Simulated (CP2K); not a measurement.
# Formylcyclopropane: bond lengths and angles

Formylcyclopropane (C₄H₆O), its geometry optimised with PBE in CP2K. Hydrogen atoms carry no label.

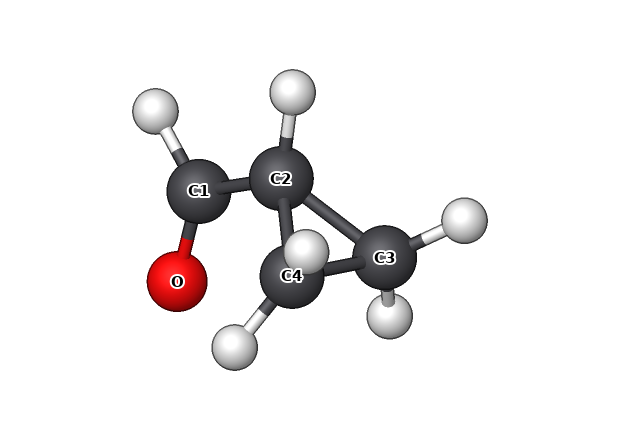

The atoms other than hydrogen don't lie in one plane. Among the bonds without hydrogen the shortest is an O–C bond with 1.228 Å, the longest a C–C bond with 1.534 Å.

| bond | length (Å) |
| --- | --- |
| O–C1 | 1.228 |
| C1–C2 | 1.480 |
| C2–C3 | 1.532 |
| C2–C4 | 1.534 |
| C3–C4 | 1.488 |

| angle | degrees |
| --- | --- |
| O–C1–C2 | 124.7 |
| C1–C2–C3 | 117.7 |
| C1–C2–C4 | 117.9 |
| C3–C2–C4 | 58.1 |
| C2–C3–C4 | 61.0 |
| C2–C4–C3 | 60.9 |

Run time: 3.4 min on 2 threads of Arm Neoverse V1, shared host (CP2K, relaxation, PBE, C4H6O, 11 atoms, basis TZV2P-MOLOPT).
